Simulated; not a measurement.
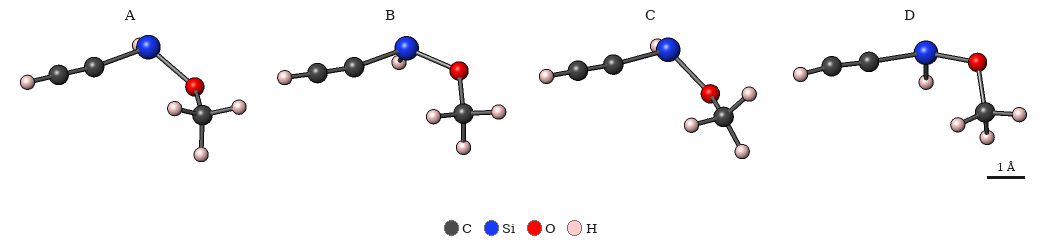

4 geometries from one relaxation of C₃H₅OSi (multiplicity 2) (coarse preliminary run), in shuffled order. Style: ball-and-stick. Shown from a free direction.

The start comes from a force field.

Theory: UKS PBE-D4/def2-SVP. (force threshold 0.03 eV/Å; at most 200 steps)

### Order the frames from highest to lowest energy.

D, B, A, C. They are steps 0, 9, 15, 30, at +42.5 kJ/mol, +9.36 kJ/mol, +2.59 kJ/mol relative to the last. Over 25 accepted moves (30 points after the start) the energy falls by 42.5 kJ/mol. Largest force component: 3.3 eV/Å at the start, 0.025 eV/Å at the end. The line search rejected the trial steps at points 6, 12, 23, 26, 28 of the run, counted from 0. The forces were under the threshold at step 25 (counted from 0), but the run went on from there. The atom that moves furthest after the best rigid fit is the O atom (1.13 Å). Largest moves by element: O 1.13 Å, H 1.06 Å, C 0.22 Å, Si 0.12 Å. Some distances before and after: C–H 1.053 → 1.114 Å, C–O 1.466 → 1.416 Å, C–C 1.197 → 1.234 Å, O–Si 1.647 → 1.683 Å. Bond angles that change, for instance: Si–O–C 115.2° → 125.1°, C–C–H 172.4° → 178.9°, C–Si–O 117.3° → 111.2°. Among other motions, groups turn about O–Si by about 105°, C–O by about 100°. Cost: 38 s on 4 threads of Arm Neoverse V2, on a shared host.
